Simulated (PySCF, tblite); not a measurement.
# C2H7N: deprotonation, NMR shifts, part 2 of 4

tblite 0.8.0 and PySCF 2.14.0. Atoms count from 0. The steps go on from the part before.

## 10. Harmonic vibrations (C₂H₆N−, CC[NH-], multiplicity 1): PBE0-D3(BJ)/ma-def2-SVP

Job settings and geometry (Å):

```
{"job": {"xc": "PBE0", "basis": "ma-def2-SVP", "d3": "d3bj", "grid": 2, "kind": "hessian"}, "charge": -1, "multiplicity": 1}
C      1.092254     0.404236     0.207601
C     -0.129005    -0.363586    -0.356798
N     -1.380875     0.286419    -0.284170
H      2.047959    -0.149313     0.063302
H      1.170589     1.393441    -0.277922
H      0.965980     0.584206     1.291035
H     -0.060468    -1.389242     0.139481
H      0.116109    -0.576011    -1.424937
H     -1.637631     0.334422     0.709903
```

Output:

```text
coarse grid: 6960 points
cycle   1  E = -134.1130440217  dE =  7.242e-02  |g| = 6.740e-01  |ddm| = 2.826e+00
cycle   2  E = -132.5083792380  dE =  1.605e+00  |g| = 2.047e+00  |ddm| = 1.524e+02
cycle   3  E = -134.2341823462  dE = -1.726e+00  |g| = 2.345e-01  |ddm| = 1.511e+02
cycle   4  E = -134.2481154394  dE = -1.393e-02  |g| = 1.262e-01  |ddm| = 1.591e+00
cycle   5  E = -134.2524103977  dE = -4.295e-03  |g| = 2.385e-02  |ddm| = 7.043e-01
cycle   6  E = -134.2525412200  dE = -1.308e-04  |g| = 1.007e-02  |ddm| = 1.535e-01
cycle   7  E = -134.2525622323  dE = -2.101e-05  |g| = 3.716e-03  |ddm| = 2.636e-02
cycle   8  E = -134.2525657016  dE = -3.469e-06  |g| = 1.383e-03  |ddm| = 1.105e-02
final grid: 65640 points
cycle   9  E = -134.2685712214  dE = -1.208e-05  |g| = 4.927e-03  |ddm| = 4.292e-02
cycle  10  E = -134.2685637362  dE =  7.485e-06  |g| = 7.200e-03  |ddm| = 1.036e-01
cycle  11  E = -134.2685776487  dE = -1.391e-05  |g| = 1.248e-03  |ddm| = 6.490e-02
cycle  12  E = -134.2685780343  dE = -3.856e-07  |g| = 1.782e-04  |ddm| = 1.261e-02
cycle  13  E = -134.2685780416  dE = -7.303e-09  |g| = 4.044e-05  |ddm| = 9.339e-04
cycle  14  E = -134.2685780421  dE = -4.972e-10  |g| = 1.624e-05  |ddm| = 7.025e-04
cycle  15  E = -134.2685780422  dE = -7.003e-11  |g| = 4.260e-06  |ddm| = 1.880e-04
converged SCF energy = -134.2685780422

mode    cm-1
  1     292.1
  2     357.8
  3     447.4
  4     781.1
  5     839.6
  6    1018.4
  7    1043.2
  8    1143.0
  9    1247.2
 10    1321.3
 11    1324.2
 12    1340.4
 13    1425.6
 14    1431.0
 15    1457.5
 16    2597.6
 17    2902.7
 18    2940.3
 19    3057.5
 20    3098.9
 21    3419.6
ZPE 200.294  H(298)-E 213.754  G(298)-E 134.169 kJ/mol  S 266.93 J/(mol K)
```

Run time: 46 s. Hardware: 1 thread of Arm Neoverse V2, shared host; peak memory 1.2 GiB.

Zero-point energy 200.29 kJ/mol (xTB gave 190.92).

## 11. Single point (C2H6N−, CC[NH-], multiplicity 1): wB97X-D3(BJ)/ma-def2-TZVP

Geometry: PBE0-D3(BJ)/ma-def2-SVP.

Settings changed since step 10:

```diff
@@ -1,2 +1,2 @@
-{"job": {"xc": "PBE0", "basis": "ma-def2-SVP", "d3": "d3bj", "grid": 2, "kind": "hessian"}, "charge": -1, "multiplicity": 1}
+{"job": {"kind": "sp", "xc": "wB97X", "basis": "ma-def2-TZVP", "d3": "d3bj", "grid": 2}, "charge": -1, "multiplicity": 1}
 C      1.092254     0.404236     0.207601
```

Output:

```text
coarse grid: 6960 points
cycle   1  E = -134.5288402204  dE =  1.100e-01  |g| = 6.499e-01  |ddm| = 1.923e+00
cycle   2  E = -134.3476083008  dE =  1.812e-01  |g| = 1.074e+00  |ddm| = 1.266e+01
cycle   3  E = -134.6472227170  dE = -2.996e-01  |g| = 7.309e-02  |ddm| = 1.094e+01
cycle   4  E = -134.6491075302  dE = -1.885e-03  |g| = 2.918e-02  |ddm| = 2.867e-01
cycle   5  E = -134.6494386311  dE = -3.311e-04  |g| = 8.677e-03  |ddm| = 1.996e-01
cycle   6  E = -134.6495057876  dE = -6.716e-05  |g| = 2.687e-03  |ddm| = 1.484e-01
cycle   7  E = -134.6495202942  dE = -1.451e-05  |g| = 9.822e-04  |ddm| = 8.872e-02
cycle   8  E = -134.6495235949  dE = -3.301e-06  |g| = 4.331e-04  |ddm| = 4.802e-02
final grid: 65640 points
cycle   9  E = -134.6389391232  dE = -2.729e-05  |g| = 2.204e-03  |ddm| = 2.679e-02
cycle  10  E = -134.6389400406  dE = -9.174e-07  |g| = 1.813e-03  |ddm| = 1.207e-02
cycle  11  E = -134.6389408259  dE = -7.854e-07  |g| = 3.266e-04  |ddm| = 2.513e-03
cycle  12  E = -134.6389409200  dE = -9.406e-08  |g| = 2.781e-04  |ddm| = 4.110e-03
cycle  13  E = -134.6389409571  dE = -3.709e-08  |g| = 7.885e-05  |ddm| = 1.537e-03
cycle  14  E = -134.6389409776  dE = -2.051e-08  |g| = 2.914e-05  |ddm| = 2.457e-03
cycle  15  E = -134.6389409803  dE = -2.718e-09  |g| = 1.353e-05  |ddm| = 9.702e-04
converged SCF energy = -134.6389409803
```

Run time: 3.3 s. Hardware: 1 thread of Arm Neoverse V2, shared host; peak memory 0.56 GiB.

## 12. Single point (C2H6N radical): wB97X-D3(BJ)/ma-def2-TZVP

Geometry: PBE0-D3(BJ)/ma-def2-SVP, that of another charge or spin state.

Settings changed since step 11:

```diff
@@ -1,2 +1,2 @@
-{"job": {"kind": "sp", "xc": "wB97X", "basis": "ma-def2-TZVP", "d3": "d3bj", "grid": 2}, "charge": -1, "multiplicity": 1}
+{"job": {"kind": "sp", "xc": "wB97X", "basis": "ma-def2-TZVP", "d3": "d3bj", "grid": 2}, "charge": 0, "multiplicity": 2}
 C      1.092254     0.404236     0.207601
```

Output:

```text
final grid: 65640 points
cycle   1  E = -134.5646569202  dE = -3.215e-02  |g| = 3.552e-01  |ddm| = 9.254e-01
cycle   2  E = -134.5768711129  dE = -1.221e-02  |g| = 3.028e-01  |ddm| = 4.592e-01
cycle   3  E = -134.6160091942  dE = -3.914e-02  |g| = 1.756e-02  |ddm| = 2.972e-01
cycle   4  E = -134.6163226351  dE = -3.134e-04  |g| = 9.975e-03  |ddm| = 3.423e-02
cycle   5  E = -134.6164281409  dE = -1.055e-04  |g| = 2.596e-03  |ddm| = 1.863e-02
cycle   6  E = -134.6164450757  dE = -1.693e-05  |g| = 8.131e-04  |ddm| = 8.409e-03
cycle   7  E = -134.6164463592  dE = -1.283e-06  |g| = 3.180e-04  |ddm| = 1.799e-03
cycle   8  E = -134.6164465708  dE = -2.116e-07  |g| = 1.603e-04  |ddm| = 9.122e-04
cycle   9  E = -134.6164466304  dE = -5.965e-08  |g| = 9.338e-05  |ddm| = 3.222e-04
cycle  10  E = -134.6164466796  dE = -4.923e-08  |g| = 5.793e-05  |ddm| = 3.470e-04
cycle  11  E = -134.6164467069  dE = -2.728e-08  |g| = 2.955e-05  |ddm| = 3.200e-04
cycle  12  E = -134.6164467137  dE = -6.809e-09  |g| = 1.562e-05  |ddm| = 1.953e-04
converged SCF energy = -134.6164467137
```

It took 6.3 s on 1 thread of Arm Neoverse V2, shared host; peak memory 0.57 GiB.

## 13. Single point (C2H7N): wB97X-D3(BJ)/ma-def2-TZVP in diethylether

Geometry: PBE0-D3(BJ)/ma-def2-SVP.

Job settings and geometry (Å):

```
{"job": {"kind": "sp", "xc": "wB97X", "basis": "ma-def2-TZVP", "d3": "d3bj", "grid": 2, "solvent": "diethylether"}, "charge": 0, "multiplicity": 1}
C      1.050218     0.476251    -0.018715
C     -0.087456    -0.514779    -0.178328
N     -1.374215     0.135542    -0.011846
H      2.024986    -0.011317    -0.172216
H      0.952511     1.300996    -0.740626
H      1.055878     0.914741     0.992971
H      0.074351    -1.364438     0.519075
H     -0.054359    -0.944244    -1.193830
H     -2.146904    -0.506798    -0.164439
H     -1.477389     0.522673     0.923664
```

Output:

```text
final grid: 71016 points
cycle   1  E = -135.2989642792  dE = -3.206e-04  |g| = 1.003e-02  |ddm| = 1.763e-01
cycle   2  E = -135.2989988358  dE = -3.456e-05  |g| = 7.293e-03  |ddm| = 4.680e-02
cycle   3  E = -135.2990110219  dE = -1.219e-05  |g| = 1.811e-03  |ddm| = 1.145e-02
cycle   4  E = -135.2990135928  dE = -2.571e-06  |g| = 6.116e-04  |ddm| = 1.175e-02
cycle   5  E = -135.2990139137  dE = -3.209e-07  |g| = 1.865e-04  |ddm| = 3.647e-03
cycle   6  E = -135.2990139338  dE = -2.011e-08  |g| = 6.169e-05  |ddm| = 3.678e-04
cycle   7  E = -135.2990139376  dE = -3.806e-09  |g| = 9.310e-06  |ddm| = 3.072e-04
converged SCF energy = -135.2990139376
```

It took 3.2 s on 1 thread of Arm Neoverse V2, shared host; peak memory 0.61 GiB.

## 14. Single point (C2H6N−, CC[NH-], multiplicity 1): wB97X-D3(BJ)/ma-def2-TZVP in diethylether

Geometry: PBE0-D3(BJ)/ma-def2-SVP.

Job settings and geometry (Å):

```
{"job": {"kind": "sp", "xc": "wB97X", "basis": "ma-def2-TZVP", "d3": "d3bj", "grid": 2, "solvent": "diethylether"}, "charge": -1, "multiplicity": 1}
C      1.092254     0.404236     0.207601
C     -0.129005    -0.363586    -0.356798
N     -1.380875     0.286419    -0.284170
H      2.047959    -0.149313     0.063302
H      1.170589     1.393441    -0.277922
H      0.965980     0.584206     1.291035
H     -0.060468    -1.389242     0.139481
H      0.116109    -0.576011    -1.424937
H     -1.637631     0.334422     0.709903
```

Output:

```text
final grid: 65640 points
cycle   1  E = -134.7220944811  dE = -3.231e-03  |g| = 4.838e-02  |ddm| = 7.887e-01
cycle   2  E = -134.7223645601  dE = -2.701e-04  |g| = 5.101e-02  |ddm| = 1.790e-01
cycle   3  E = -134.7229384561  dE = -5.739e-04  |g| = 6.000e-03  |ddm| = 7.949e-02
cycle   4  E = -134.7229870368  dE = -4.858e-05  |g| = 2.626e-03  |ddm| = 7.377e-02
cycle   5  E = -134.7229931110  dE = -6.074e-06  |g| = 8.733e-04  |ddm| = 1.785e-02
cycle   6  E = -134.7229942727  dE = -1.162e-06  |g| = 2.894e-04  |ddm| = 5.422e-03
cycle   7  E = -134.7229944701  dE = -1.974e-07  |g| = 9.061e-05  |ddm| = 2.783e-03
cycle   8  E = -134.7229944870  dE = -1.692e-08  |g| = 4.415e-05  |ddm| = 1.227e-03
cycle   9  E = -134.7229944903  dE = -3.236e-09  |g| = 1.599e-05  |ddm| = 6.615e-04
converged SCF energy = -134.7229944903
```

It took 3.2 s on 1 thread of Arm Neoverse V2, shared host; peak memory 0.58 GiB.

## 15. Relaxing the molecule with GFN2-xTB

This step treats C₂H₆N−, `[CH2-]CN`.

Job settings and geometry (Å):

```
{"job": {"kind": "relax", "xc": "GFN2-xTB", "basis": "xTB"}, "charge": -1, "multiplicity": 1}
C      1.066500     0.470100    -0.024000
C     -0.098200    -0.506100    -0.201300
N     -1.356800     0.127900    -0.008700
H      0.950000     1.315600    -0.761200
H      1.052700     0.910900     1.004300
H      0.063400    -1.366200     0.510300
H     -0.053900    -0.938400    -1.204800
H     -2.135500    -0.497800    -0.159400
H     -1.468400     0.515800     0.922400
```

Output:

```text
step      E/eV     max force
  0    -280.56578    2.589
  1    -280.69527    0.988
  2    -280.74874    0.493
  3    -280.76157    0.214
  4    -280.76613    0.192
  5    -280.77034    0.170
  6    -280.77483    0.216
  7    -280.77856    0.194
  8    -280.78226    0.191
  9    -280.78675    0.216
 10    -280.79157    0.206
 11    -280.79554    0.156
 12    -280.79819    0.142
 13    -280.79981    0.125
 14    -280.80131    0.115
 15    -280.80288    0.099
 16    -280.80417    0.111
 17    -280.80498    0.085
 18    -280.80547    0.057
 19    -280.80587    0.053
 20    -280.80620    0.045
 21    -280.80648    0.045
 22    -280.80673    0.036
 23    -280.80693    0.036
 24    -280.80712    0.038
 25    -280.80733    0.041
 26    -280.80758    0.048
 27    -280.80791    0.062
 28    -280.80833    0.077
 29    -280.80884    0.084
 30    -280.80940    0.074
 31    -280.80995    0.062
 32    -280.81038    0.056
 33    -280.81067    0.067
 34    -280.81096    0.071
 35    -280.81131    0.060
 36    -280.81185    0.052
 37    -280.81206    0.034
 38    -280.81214    0.023
 39    -280.81217    0.015
 40    -280.81220    0.016
 41    -280.81221    0.009
```

The steps of the relaxation: (not every step is listed)

```
step  energy from step 0 (eV)  largest force (eV/Å)
   0                   0.0000                2.5892
   1                  -0.1295                0.9879
   2                  -0.1830                0.4931
   3                  -0.1958                0.2142
   4                  -0.2003                0.1923
   5                  -0.2046                0.1698
   6                  -0.2090                0.2163
   7                  -0.2128                0.1938
   8                  -0.2165                0.1908
  10                  -0.2258                0.2061
  12                  -0.2324                0.1416
  14                  -0.2355                0.1150
  16                  -0.2384                0.1106
  18                  -0.2397                0.0565
  20                  -0.2404                0.0451
  22                  -0.2409                0.0359
  24                  -0.2413                0.0377
  26                  -0.2418                0.0479
  28                  -0.2425                0.0775
  30                  -0.2436                0.0744
  32                  -0.2446                0.0563
  34                  -0.2452                0.0705
  36                  -0.2461                0.0522
  37                  -0.2463                0.0340
  38                  -0.2464                0.0226
  39                  -0.2464                0.0152
  40                  -0.2464                0.0156
  41                  -0.2464                0.0093
```

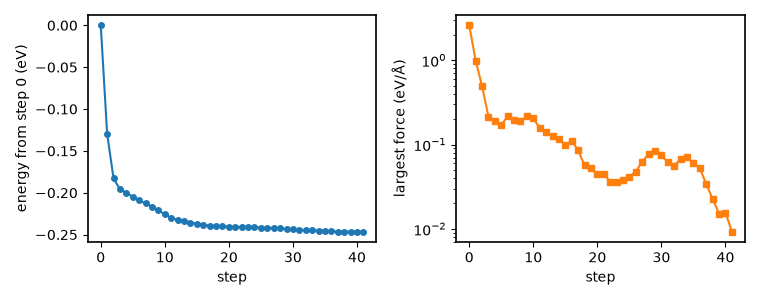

Energy and largest force along the relaxation.

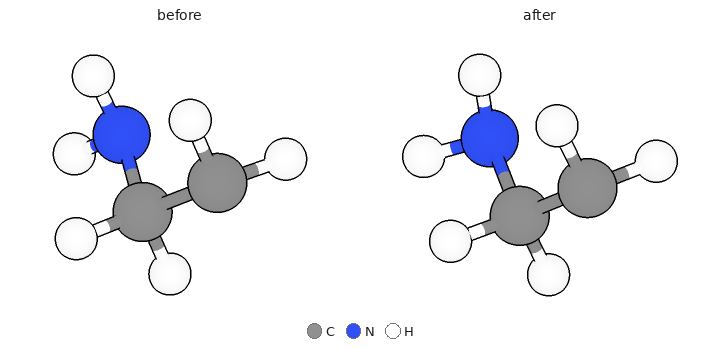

The geometry before (left) and after (right).

Distances of close pairs at the start and the end, largest changes first:

```
 bond  before (Å)  after (Å)  change (Å)
C1–N2       1.422      1.585      +0.163
C0–C1       1.530      1.464      -0.066
C1–H5       1.128      1.110      -0.018
N2–H7       1.010      1.024      +0.014
C0–H3       1.128      1.115      -0.012
C1–H6       1.094      1.101      +0.008
N2–H8       1.015      1.020      +0.005
C0–H4       1.119      1.122      +0.003
```

The next job starts from the end point, and lists it.

## 16. Infrared spectrum with GFN2-xTB

Job settings and geometry (Å):

```
{"job": {"kind": "ir", "xc": "GFN2-xTB", "basis": "xTB"}, "charge": -1, "multiplicity": 1}
C      1.102618     0.435186    -0.007903
C     -0.027977    -0.465814    -0.239086
N     -1.503646     0.090873    -0.082872
H      1.032851     1.319548    -0.684003
H      1.052070     0.843270     1.035987
H      0.026115    -1.338241     0.444412
H     -0.039942    -0.852367    -1.270195
H     -2.134837    -0.685612     0.135168
H     -1.487494     0.685089     0.746058
```

Output:

```text
mode    cm-1     km/mol
  1     161.1     46.74
  2     261.3    187.32
  3     395.0     11.43
  4     553.1    415.83
  5     788.3      6.29
  6     896.9     59.66
  7     946.6     43.93
  8     980.6      9.13
  9    1157.4     37.31
 10    1206.5     11.94
 11    1292.4     43.95
 12    1321.5     96.19
 13    1488.8     41.48
 14    1554.3     27.34
 15    1579.3     11.20
 16    2584.3    552.46
 17    2669.5    519.51
 18    2711.4    271.77
 19    2833.1    213.06
 20    3220.5    174.11
 21    3320.8     71.89
ZPE 190.941  H(298)-E 205.816  G(298)-E 123.284 kJ/mol  S 276.82 J/(mol K)
```

The strongest bands and the atoms that carry them (share of the mass-weighted mode):

```
cm⁻¹  km/mol                               atoms
 261   187.3  N2 43 %, C1 16 %, H4 11 %, H3 11 %
 553   415.8           C1 57 %, N2 16 %, C0 16 %
1322    96.2                             H5 72 %
2584   552.5                             H4 86 %
2670   519.5                             H3 86 %
2711   271.8                             H5 89 %
2833   213.1                             H6 92 %
3220   174.1                             H7 91 %
```

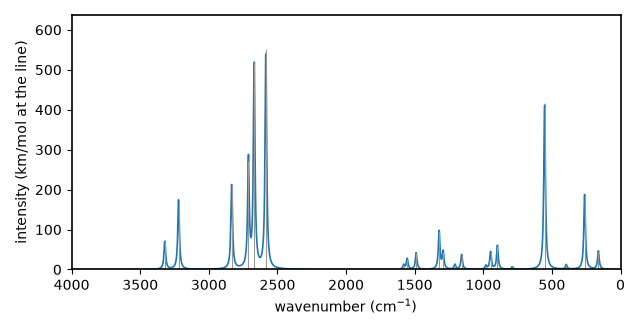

The infrared spectrum from these modes, unscaled. Lines are broadened to a width of 14 cm⁻¹ (Lorentzian).

## 17. Geometry optimisation at PBE0-D3(BJ)/ma-def2-SVP

This step treats C2H6N−, `[CH2-]CN`.

Settings changed since step 16:

```diff
@@ -1,2 +1,2 @@
-{"job": {"kind": "ir", "xc": "GFN2-xTB", "basis": "xTB"}, "charge": -1, "multiplicity": 1}
+{"job": {"xc": "PBE0", "basis": "ma-def2-SVP", "d3": "d3bj", "grid": 1, "kind": "geom"}, "charge": -1, "multiplicity": 1}
 C      1.102618     0.435186    -0.007903
```

Output:

```text
step   0  E = -134.24646055  max force = 0.025256
step   1  E = -134.24338844  max force = 0.051632
step   2  E = -134.24765988  max force = 0.019314
step   3  E = -134.24912222  max force = 0.009444
step   4  E = -134.24975669  max force = 0.003271
step   5  E = -134.24985602  max force = 0.001959
step   6  E = -134.24989332  max force = 0.000896
step   7  E = -134.24989920  max force = 0.000344
optimisation converged
```

Wall time 10 s (1 thread of Arm Neoverse V2, shared host).

Step by step: (the energy doesn't fall at every step)

```
step  energy from step 0 (eV)  largest force component (eV/Å)
   0                   0.0000                          1.2987
   1                   0.0836                          2.6550
   2                  -0.0326                          0.9932
   3                  -0.0724                          0.4856
   4                  -0.0897                          0.1682
   5                  -0.0924                          0.1007
   6                  -0.0934                          0.0461
   7                  -0.0936                          0.0177
```

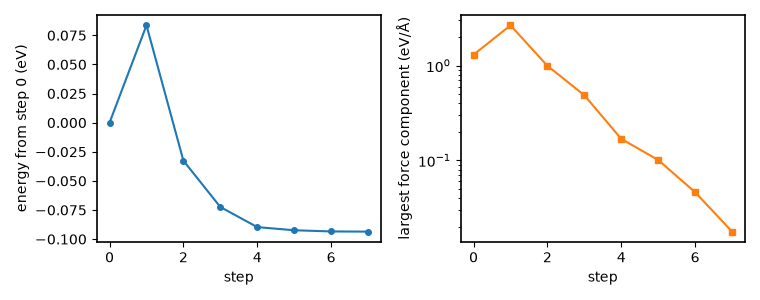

Energy and force, step by step.

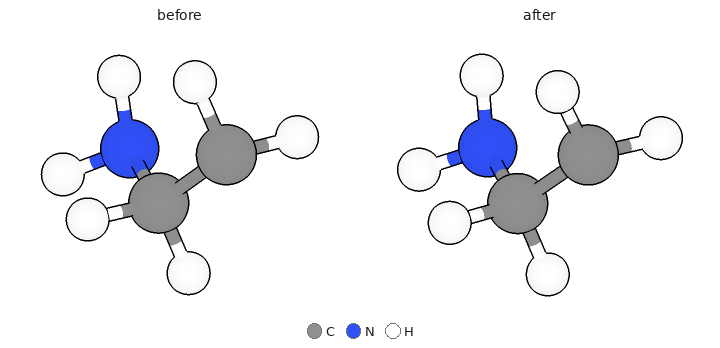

Before and after, at one scale.

Distances of close pairs at the start and the end, largest changes first:

```
 bond  before (Å)  after (Å)  change (Å)
C1–N2       1.585      1.513      -0.072
C0–C1       1.464      1.480      +0.016
C0–H4       1.122      1.107      -0.015
C1–H6       1.101      1.112      +0.010
C0–H3       1.115      1.105      -0.010
C1–H5       1.110      1.116      +0.006
N2–H7       1.024      1.028      +0.004
N2–H8       1.020      1.021      +0.001
```

The next job starts from the end point, and lists it.

```
                         at the end point                 value
  point group (found at 0.08 Å tolerance)                    C1
rotational constants (GHz, main isotopes)  35.442, 9.041, 8.064
```

## 18. Harmonic vibrations (C₂H₆N−, [CH2-]CN, multiplicity 1): PBE0-D3(BJ)/ma-def2-SVP

Job settings and geometry (Å):

```
{"job": {"xc": "PBE0", "basis": "ma-def2-SVP", "d3": "d3bj", "grid": 2, "kind": "hessian"}, "charge": -1, "multiplicity": 1}
C      1.028822     0.470889    -0.050039
C     -0.102787    -0.461652    -0.250568
N     -1.497546     0.082231    -0.029648
H      1.035736     1.350183    -0.719228
H      1.222532     0.741318     1.005998
H      0.035979    -1.350446     0.410041
H     -0.114812    -0.853426    -1.290841
H     -2.141957    -0.672346     0.238207
H     -1.435544     0.714672     0.769686
```

Output:

```text
coarse grid: 6960 points
cycle   1  E = -134.1040482081  dE =  9.581e-02  |g| = 6.192e-01  |ddm| = 2.858e+00
cycle   2  E = -133.3998558188  dE =  7.042e-01  |g| = 1.351e+00  |ddm| = 1.241e+02
cycle   3  E = -134.2163069770  dE = -8.165e-01  |g| = 2.307e-01  |ddm| = 1.233e+02
cycle   4  E = -134.2316199814  dE = -1.531e-02  |g| = 1.096e-01  |ddm| = 9.583e-01
cycle   5  E = -134.2345429202  dE = -2.923e-03  |g| = 2.171e-02  |ddm| = 2.819e-01
cycle   6  E = -134.2346704452  dE = -1.275e-04  |g| = 4.288e-03  |ddm| = 9.362e-02
cycle   7  E = -134.2346753160  dE = -4.871e-06  |g| = 1.796e-03  |ddm| = 3.306e-02
final grid: 65640 points
cycle   8  E = -134.2498898301  dE = -1.519e-05  |g| = 6.362e-03  |ddm| = 5.041e-02
cycle   9  E = -134.2498771800  dE =  1.265e-05  |g| = 9.299e-03  |ddm| = 5.931e-02
cycle  10  E = -134.2499008464  dE = -2.367e-05  |g| = 8.156e-04  |ddm| = 3.675e-02
cycle  11  E = -134.2499010247  dE = -1.783e-07  |g| = 2.429e-04  |ddm| = 7.298e-03
cycle  12  E = -134.2499010410  dE = -1.621e-08  |g| = 7.815e-05  |ddm| = 1.352e-03
cycle  13  E = -134.2499010425  dE = -1.526e-09  |g| = 2.842e-05  |ddm| = 1.001e-03
cycle  14  E = -134.2499010427  dE = -2.649e-10  |g| = 4.288e-06  |ddm| = 5.543e-04
cycle  15  E = -134.2499010428  dE = -1.589e-11  |g| = 8.932e-07  |ddm| = 2.766e-04
converged SCF energy = -134.2499010428

mode    cm-1
  1     184.1
  2     370.6
  3     397.3
  4     561.5
  5     769.1
  6     838.8
  7     883.2
  8    1050.1
  9    1158.0
 10    1182.2
 11    1274.5
 12    1333.9
 13    1417.0
 14    1441.0
 15    1563.0
 16    2893.4
 17    2962.5
 18    3021.5
 19    3101.9
 20    3399.3
 21    3557.7
ZPE 199.541  H(298)-E 214.026  G(298)-E 132.525 kJ/mol  S 273.36 J/(mol K)
```

It took 45 s on 1 thread of Arm Neoverse V2, shared host; peak memory 1.2 GiB.

Zero-point energy 199.54 kJ/mol (xTB gave 190.94).

## 19. Single point (C2H6N−, [CH2-]CN, multiplicity 1): wB97X-D3(BJ)/ma-def2-TZVP

Geometry: PBE0-D3(BJ)/ma-def2-SVP.

Settings changed since step 18:

```diff
@@ -1,2 +1,2 @@
-{"job": {"xc": "PBE0", "basis": "ma-def2-SVP", "d3": "d3bj", "grid": 2, "kind": "hessian"}, "charge": -1, "multiplicity": 1}
+{"job": {"kind": "sp", "xc": "wB97X", "basis": "ma-def2-TZVP", "d3": "d3bj", "grid": 2}, "charge": -1, "multiplicity": 1}
 C      1.028822     0.470889    -0.050039
```

Output:

```text
coarse grid: 6960 points
cycle   1  E = -134.5330958379  dE =  1.175e-01  |g| = 5.409e-01  |ddm| = 1.970e+00
cycle   2  E = -134.5437680092  dE = -1.067e-02  |g| = 5.749e-01  |ddm| = 4.851e+00
cycle   3  E = -134.6294030113  dE = -8.564e-02  |g| = 3.621e-02  |ddm| = 3.414e+00
cycle   4  E = -134.6299987329  dE = -5.957e-04  |g| = 2.346e-02  |ddm| = 2.114e-01
cycle   5  E = -134.6301948702  dE = -1.961e-04  |g| = 8.907e-03  |ddm| = 1.337e-01
cycle   6  E = -134.6302489193  dE = -5.405e-05  |g| = 3.129e-03  |ddm| = 9.480e-02
cycle   7  E = -134.6302615641  dE = -1.264e-05  |g| = 1.390e-03  |ddm| = 4.675e-02
cycle   8  E = -134.6302653759  dE = -3.812e-06  |g| = 5.835e-04  |ddm| = 2.685e-02
final grid: 65640 points
cycle   9  E = -134.6192106039  dE = -2.976e-05  |g| = 2.390e-03  |ddm| = 3.286e-02
cycle  10  E = -134.6192117401  dE = -1.136e-06  |g| = 2.006e-03  |ddm| = 1.227e-02
cycle  11  E = -134.6192127608  dE = -1.021e-06  |g| = 2.894e-04  |ddm| = 2.541e-03
cycle  12  E = -134.6192129120  dE = -1.511e-07  |g| = 1.680e-04  |ddm| = 5.341e-03
cycle  13  E = -134.6192129576  dE = -4.567e-08  |g| = 8.664e-05  |ddm| = 2.793e-03
cycle  14  E = -134.6192129838  dE = -2.619e-08  |g| = 3.324e-05  |ddm| = 3.364e-03
cycle  15  E = -134.6192129884  dE = -4.570e-09  |g| = 1.128e-05  |ddm| = 1.726e-03
converged SCF energy = -134.6192129884
```

Wall time 3 s (1 thread of Arm Neoverse V2, shared host); peak memory 0.56 GiB.

[end of part 2 of 4]
